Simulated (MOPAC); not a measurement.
# Run report: C₂H₄ClF, frequency calculation (part 1 of 2)

- system: C₂H₄ClF
- method: RM1, RHF (MOPAC 23.2.5)

The geometry was optimised with RM1.

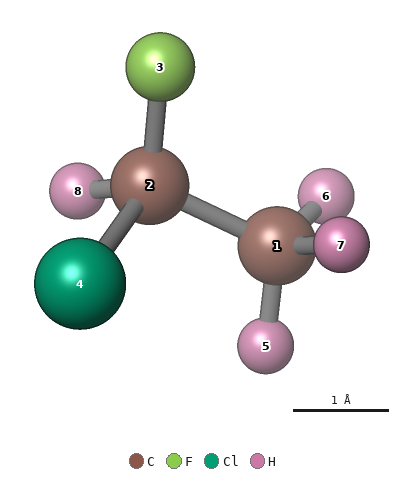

Fig. 1: The structure (ball-and-stick view, seen at a tilt; atoms are numbered from 1 in the order of the input). Bond lengths as drawn: C–C 1.52 Å, C–Cl 1.89 Å, C–F 1.33 Å and C–H 1.10 to 1.11 Å.

The input (mol.mop):
```
rm1 thermo(298,398,100) force threads=1 aux(precision=6)
C2H4ClF frequencies

C      0.026959 1     0.798324 1    -0.069261 1
C     -0.050850 1    -0.682410 1     0.244441 1
F      1.028765 1    -1.132918 1     0.883267 1
Cl    -0.084362 1    -1.544744 1    -1.436905 1
H     -0.836064 1     1.119540 1    -0.669815 1
H      0.039254 1     1.404981 1     0.848792 1
H      0.930055 1     1.058026 1    -0.642127 1
H     -0.984623 1    -1.021079 1     0.748062 1
```

Hardware: 1 thread of Intel Xeon (Granite Rapids), 16 GiB of memory available, shared host.

Launched with:
```bash
mopac mol.mop
```

What the program printed:
```
MOPAC v23.2.5
RM1 CALCULATION RESULTS

 *  RM1        - The RM1 Hamiltonian to be used
 *  FORCE      - FORCE CALCULATION SPECIFIED
 *  THREADS=1  - MULTI-THREADING NOT USED
 *  AUX        - OUTPUT AUXILIARY INFORMATION
 *  THERMO     - THERMODYNAMIC QUANTITIES TO BE CALCULATED
rm1 thermo(298,398,100) force threads=1 aux(precision=6)
 C2H4ClF frequencies

   ATOM   CHEMICAL          X               Y               Z
  NUMBER   SYMBOL      (ANGSTROMS)     (ANGSTROMS)     (ANGSTROMS)

     1       C          0.02695900  *   0.79832400  *  -0.06926100  *
     2       C         -0.05085000  *  -0.68241000  *   0.24444100  *
     3       F          1.02876500  *  -1.13291800  *   0.88326700  *
     4      Cl         -0.08436200  *  -1.54474400  *  -1.43690500  *
     5       H         -0.83606400  *   1.11954000  *  -0.66981500  *
     6       H          0.03925400  *   1.40498100  *   0.84879200  *
     7       H          0.93005500  *   1.05802600  *  -0.64212700  *
     8       H         -0.98462300  *  -1.02107900  *   0.74806200  *

          CARTESIAN COORDINATES

    NO.       ATOM           X           Y           Z

     1         C          0.0270      0.7983     -0.0693
     2         C         -0.0509     -0.6824      0.2444
     3         F          1.0288     -1.1329      0.8833
     4        Cl         -0.0844     -1.5447     -1.4369
     5         H         -0.8361      1.1195     -0.6698
     6         H          0.0393      1.4050      0.8488
     7         H          0.9301      1.0580     -0.6421
     8         H         -0.9846     -1.0211      0.7481

           Empirical Formula: C2 H4 F Cl  =     8 atoms

      MOLECULAR POINT GROUP   :   C1

      RHF CALCULATION, NO. OF DOUBLY OCCUPIED LEVELS = 13

          HEAT OF FORMATION =     -70.802553 KCALS/MOLE

          CARTESIAN COORDINATE DERIVATIVES

   NUMBER  ATOM         X            Y            Z

     1       C     -0.003720    -0.000512    -0.000150
     2       C     -0.000760     0.000602    -0.000006
     3       F     -0.002425    -0.000951     0.005636
     4      Cl     -0.000897    -0.002837     0.002453
     5       H      0.000521     0.008899    -0.002403
     6       H      0.002581     0.000267    -0.004436
     7       H     -0.000583    -0.006598     0.003479
     8       H      0.005282     0.001129    -0.004573

 DIPOLE           X         Y         Z       TOTAL
 POINT-CHG.    -1.867    -0.292     2.661     3.264
 HYBRID         0.096     0.032    -0.219     0.241
 SUM           -1.771    -0.260     2.442     3.027

          GRADIENT NORM =   0.01692

          MOLECULAR WEIGHT =   82.51

          ROTATIONAL CONSTANTS IN CM(-1)

          A =    0.29218224   B =    0.15024930   C =    0.10788230

           PRINCIPAL MOMENTS OF INERTIA IN UNITS OF 10**(-40)*GRAM-CM**2

          A =       95.8058   B =      186.3087   C =      259.4749

          ORIENTATION OF MOLECULE IN FORCE CALCULATION

    NO.       ATOM         X         Y         Z

     1          C      -1.5627    0.0672    0.6955
     2          C      -0.0471    0.0672    0.6955
     3          F       0.4698    1.2958    0.6955
     4         Cl       0.4491   -0.7291   -0.9451
     5          H      -1.9565   -0.9556    0.6085
     6          H      -1.9660    0.5026    1.6222
     7          H      -1.9814    0.6438   -0.1432
     8          H       0.4359   -0.5706    1.4702

    FIRST DERIVATIVES WILL BE USED IN THE CALCULATION OF SECOND DERIVATIVES

          ESTIMATED TIME TO COMPLETE CALCULATION =        0.00 SECONDS

    FOR POINT-GROUP C1   THERE ARE   1 UNIQUE SYMMETRY FUNCTIONS.

 STEP:   1 TIME =     0.00 SECS, INTEGRAL =      0.00 TIME LEFT: 172800.00
 STEP:   2 TIME =     0.00 SECS, INTEGRAL =      0.00 TIME LEFT: 172800.00
 STEP:   3 TIME =     0.01 SECS, INTEGRAL =      0.01 TIME LEFT: 172799.99
 STEP:   4 TIME =     0.00 SECS, INTEGRAL =      0.01 TIME LEFT: 172799.99
 STEP:   5 TIME =     0.00 SECS, INTEGRAL =      0.01 TIME LEFT: 172799.99
 STEP:   6 TIME =     0.00 SECS, INTEGRAL =      0.01 TIME LEFT: 172799.99
 STEP:   7 TIME =     0.00 SECS, INTEGRAL =      0.01 TIME LEFT: 172799.99
 STEP:   8 TIME =     0.00 SECS, INTEGRAL =      0.01 TIME LEFT: 172799.99
 STEP:   9 TIME =     0.00 SECS, INTEGRAL =      0.01 TIME LEFT: 172799.99
 STEP:  10 TIME =     0.01 SECS, INTEGRAL =      0.02 TIME LEFT: 172799.98
 STEP:  11 TIME =     0.00 SECS, INTEGRAL =      0.02 TIME LEFT: 172799.98
 STEP:  12 TIME =     0.00 SECS, INTEGRAL =      0.02 TIME LEFT: 172799.98
 STEP:  13 TIME =     0.00 SECS, INTEGRAL =      0.02 TIME LEFT: 172799.98
 STEP:  14 TIME =     0.00 SECS, INTEGRAL =      0.02 TIME LEFT: 172799.98
 STEP:  15 TIME =     0.00 SECS, INTEGRAL =      0.02 TIME LEFT: 172799.98
 STEP:  16 TIME =     0.00 SECS, INTEGRAL =      0.02 TIME LEFT: 172799.98
 STEP:  17 TIME =     0.01 SECS, INTEGRAL =      0.02 TIME LEFT: 172799.98
 STEP:  18 TIME =     0.00 SECS, INTEGRAL =      0.02 TIME LEFT: 172799.98
 STEP:  19 TIME =     0.00 SECS, INTEGRAL =      0.02 TIME LEFT: 172799.98
 STEP:  20 TIME =     0.00 SECS, INTEGRAL =      0.02 TIME LEFT: 172799.98
 STEP:  21 TIME =     0.00 SECS, INTEGRAL =      0.02 TIME LEFT: 172799.98
 STEP:  22 TIME =     0.00 SECS, INTEGRAL =      0.02 TIME LEFT: 172799.98
 STEP:  23 TIME =     0.00 SECS, INTEGRAL =      0.02 TIME LEFT: 172799.98
 STEP:  24 TIME =     0.01 SECS, INTEGRAL =      0.03 TIME LEFT: 172799.97

(To convert to Hartree/Bohr^2, multiply by (10^(-21) x N x a0^2)/(4.184 x 627.51) =  0.0642)

           FORCE MATRIX IN MILLIDYNES/ANGSTROM

                  C  1       C  2       F  3      Cl  4       H  5       H  6
 ------------------------------------------------------------------------------
     C    1  13.686512
     C    2   3.894263  15.919802
     F    3   1.071691  10.450395  11.984282
    Cl    4   0.580182   1.287010   0.906309   2.718223
     H    5   4.570179   0.524395   0.079654   0.021566   5.237850
     H    6   4.511400   0.522807   0.038526   0.046802   0.438039   5.198309
     H    7   4.542268   0.572840   0.047750   0.014851   0.450559   0.444478
     H    8   0.464050   4.174379   0.586718   0.585001   0.029954   0.019634

                  H  7       H  8
 ------------------------------
     H    7   5.228821
     H    8   0.042287   4.800925

          HEAT OF FORMATION =     -70.802553 KCALS/MOLE

          ZERO POINT ENERGY      35.676 KCAL/MOL

           NORMAL COORDINATE ANALYSIS (Total motion = 1 Angstrom)

   Root No.       1         2         3         4         5         6         7         8

                 1 A       2 A       3 A       4 A       5 A       6 A       7 A       8 A

                 168.1     282.3     356.9     509.3     623.7    1001.8    1012.3    1128.4

           1    0.0010   -0.0588    0.0238   -0.0746   -0.0270    0.0498    0.0080   -0.0838
           2   -0.0038    0.0580    0.0739   -0.0475    0.0074    0.0621   -0.0263    0.0333
           3   -0.0030    0.0940    0.0447    0.0195    0.0241   -0.0169   -0.0499   -0.0408
           4    0.0010   -0.0562    0.0204   -0.0656   -0.0300   -0.0187   -0.0033    0.0714
           5   -0.0077   -0.0363    0.0381    0.0848    0.0329    0.0016    0.0029   -0.0290
           6    0.0027   -0.0202   -0.0405   -0.0411    0.2061    0.0129    0.0369    0.0312
           7    0.0030   -0.0191   -0.0843    0.0859    0.0097   -0.0218    0.0036    0.0014
           8   -0.0084   -0.0515    0.0819    0.0206    0.0045   -0.0261    0.0064   -0.0035
           9    0.0124   -0.0480    0.1309    0.0265   -0.0284   -0.0028    0.0005    0.0007
          10   -0.0024    0.0562    0.0262    0.0106    0.0164   -0.0006   -0.0011    0.0003
          11    0.0088    0.0140   -0.0896   -0.0149   -0.0163    0.0006   -0.0006    0.0008
          12   -0.0059   -0.0102   -0.0748   -0.0102   -0.0611   -0.0015   -0.0076    0.0024
          13   -0.0025   -0.1448   -0.0304    0.0817    0.0257    0.3824   -0.1436    0.0354
          14   -0.0283    0.0881    0.0929   -0.1163   -0.0060   -0.0837    0.0261   -0.0203
          15    0.3081    0.1484    0.0911    0.0616   -0.0813    0.0364    0.0874    0.0467
          16   -0.0084    0.0643    0.1118   -0.0794   -0.2498    0.0190    0.3186   -0.0078
          17    0.2854    0.1016    0.1097   -0.1127   -0.0142   -0.0810    0.0303   -0.0342
          18   -0.1429    0.1294    0.0694    0.0476   -0.0666    0.0375    0.0751    0.0234
          19    0.0143   -0.0975   -0.0128   -0.2229    0.1304   -0.2085   -0.1407   -0.3015
          20   -0.2599    0.0824    0.0849   -0.1281   -0.0074   -0.0842    0.0349   -0.0266
          21   -0.1860    0.1312    0.0704    0.0451   -0.0707    0.0244    0.0760    0.0422
          22    0.0003   -0.0681    0.0736   -0.1020    0.0124   -0.1328   -0.1181    0.3844
          23   -0.0121   -0.0515   -0.0152    0.0486    0.0364   -0.0407    0.0886    0.0665
          24   -0.0009   -0.0228   -0.1177   -0.0399    0.1589    0.0554    0.1741   -0.0959

   Root No.       9        10        11        12        13        14        15        16

                 9 A      10 A      11 A      12 A      13 A      14 A      15 A      16 A

                1145.0    1185.1    1262.5    1275.4    1324.9    1638.2    2907.8    3023.2

           1   -0.0145    0.0489    0.0027    0.0112   -0.0779   -0.0330   -0.0011    0.0022
           2    0.0133   -0.0065   -0.0370   -0.0206   -0.0050   -0.0243   -0.0029    0.0016
           3    0.0258   -0.0127    0.0187   -0.0355   -0.0007    0.0032    0.0030   -0.0559
           4    0.0274   -0.1054    0.0007   -0.0037    0.0130    0.1796   -0.0290   -0.0007
           5   -0.0249    0.0416    0.0002    0.0011   -0.0064    0.3062    0.0406    0.0013
           6   -0.0518    0.0054    0.0014    0.0003   -0.0004   -0.0047   -0.0457   -0.0026
           7   -0.0041   -0.0031    0.0005    0.0002    0.0014   -0.0787   -0.0006   -0.0001
           8   -0.0192   -0.0408    0.0002    0.0003    0.0059   -0.1827   -0.0010   -0.0000
           9    0.0151    0.0058   -0.0001   -0.0006   -0.0005   -0.0006   -0.0001   -0.0001
          10   -0.0002    0.0014   -0.0001   -0.0001   -0.0000   -0.0011    0.0000   -0.0001
          11    0.0004    0.0010   -0.0000   -0.0000   -0.0002    0.0004   -0.0002    0.0000
          12   -0.0085    0.0032    0.0001    0.0002   -0.0005    0.0027   -0.0011    0.0000
          13    0.0486    0.0488    0.1141    0.0522    0.2745   -0.1304    0.0048   -0.0014
          14   -0.0070   -0.0051   -0.0435   -0.0583   -0.1299    0.0339    0.0227   -0.0037
          15   -0.0170   -0.0044   -0.2379    0.3414    0.0173    0.0083    0.0021   -0.0223
          16   -0.1490    0.1553   -0.0008   -0.1829    0.2324    0.0157    0.0033   -0.1859
          17   -0.0069    0.0367    0.3808   -0.0211    0.0681    0.0253   -0.0059    0.2016
          18   -0.0298    0.0198   -0.1789   -0.0970    0.0899   -0.0012   -0.0117    0.4075
          19    0.0442    0.0985   -0.1555    0.0422    0.2677    0.0496   -0.0140    0.1585
          20    0.0073    0.0381    0.1076    0.3200    0.1168    0.0319    0.0249   -0.2165
          21   -0.0091   -0.0143    0.1763    0.1917   -0.0763    0.0033   -0.0360    0.2935
          22   -0.0123    0.3812   -0.0057   -0.0013   -0.0270   -0.1596    0.3736    0.0153
          23    0.4915    0.2464   -0.0077   -0.0139   -0.0218   -0.0222   -0.4657   -0.0162
          24    0.3791   -0.1368    0.0003   -0.0129    0.0111   -0.0759    0.5952    0.0191

   Root No.      17        18

                17 A      18 A

                3029.8    3080.8

           1    0.0023   -0.0262
           2   -0.0493   -0.0038
           3   -0.0013   -0.0043
           4    0.0009   -0.0025
           5   -0.0021   -0.0001
           6    0.0010    0.0000
           7    0.0004    0.0001
           8    0.0003    0.0002
           9    0.0000   -0.0000
          10   -0.0000    0.0000
          11   -0.0000   -0.0000
          12    0.0001   -0.0001
          13    0.1592    0.1211
          14    0.3943    0.3339
          15    0.0338    0.0261
          16   -0.0848    0.0935
          17    0.0738   -0.1093
          18    0.1968   -0.2328
          19   -0.1065    0.1225
          20    0.1281   -0.1797
          21   -0.2147    0.2580
          22   -0.0117    0.0016
          23    0.0111   -0.0020
          24   -0.0157    0.0017

           MASS-WEIGHTED COORDINATE ANALYSIS (NORMAL COORDINATES)

   Root No.       1         2         3         4         5         6         7         8

                 1 A       2 A       3 A       4 A       5 A       6 A       7 A       8 A

                 168.1     282.3     356.9     509.3     623.7    1001.8    1012.3    1128.4

           1    0.0060   -0.2644    0.0720   -0.3447   -0.1021    0.2935    0.0526   -0.4264
           2   -0.0233    0.2605    0.2235   -0.2196    0.0279    0.3657   -0.1735    0.1696
           3   -0.0188    0.4224    0.1351    0.0902    0.0910   -0.0998   -0.3289   -0.2076
           4    0.0062   -0.2524    0.0616   -0.3030   -0.1132   -0.1098   -0.0215    0.3635
           5   -0.0476   -0.1634    0.1153    0.3917    0.1243    0.0096    0.0190   -0.1475
           6    0.0164   -0.0910   -0.1226   -0.1898    0.7778    0.0760    0.2431    0.1588
           7    0.0234   -0.1078   -0.3207    0.4990    0.0460   -0.1615    0.0297    0.0091
           8   -0.0657   -0.2913    0.3114    0.1195    0.0215   -0.1933    0.0532   -0.0223
           9    0.0964   -0.2715    0.4980    0.1543   -0.1349   -0.0207    0.0042    0.0047
          10   -0.0253    0.4337    0.1360    0.0845    0.1066   -0.0060   -0.0129    0.0025
          11    0.0939    0.1082   -0.4654   -0.1181   -0.1059    0.0064   -0.0069    0.0070
          12   -0.0627   -0.0789   -0.3885   -0.0808   -0.3960   -0.0152   -0.0859    0.0210
          13   -0.0045   -0.1886   -0.0266    0.1093    0.0281    0.6524   -0.2743    0.0523
          14   -0.0509    0.1147    0.0814   -0.1557   -0.0066   -0.1427    0.0498   -0.0299
          15    0.5535    0.1933    0.0798    0.0824   -0.0889    0.0621    0.1669    0.0688
          16   -0.0151    0.0837    0.0979   -0.1062   -0.2731    0.0324    0.6086   -0.0114
          17    0.5127    0.1323    0.0961   -0.1509   -0.0156   -0.1382    0.0578   -0.0504
          18   -0.2567    0.1684    0.0608    0.0638   -0.0728    0.0640    0.1434    0.0345
          19    0.0257   -0.1269   -0.0112   -0.2984    0.1426   -0.3557   -0.2688   -0.4446
          20   -0.4670    0.1073    0.0744   -0.1715   -0.0081   -0.1436    0.0666   -0.0392
          21   -0.3343    0.1709    0.0617    0.0604   -0.0772    0.0417    0.1451    0.0622
          22    0.0005   -0.0886    0.0644   -0.1365    0.0136   -0.2265   -0.2256    0.5668
          23   -0.0218   -0.0670   -0.0133    0.0651    0.0398   -0.0695    0.1692    0.0981
          24   -0.0016   -0.0297   -0.1031   -0.0535    0.1737    0.0944    0.3325   -0.1413

   Root No.       9        10        11        12        13        14        15        16

                 9 A      10 A      11 A      12 A      13 A      14 A      15 A      16 A

                1145.0    1185.1    1262.5    1275.4    1324.9    1638.2    2907.8    3023.2
```

Time and hardware: the MOPAC run behind this (8 atoms in its input) took 0.06 s on one thread of Intel Xeon 6975P-C (Granite Rapids). The machine was shared with other jobs.
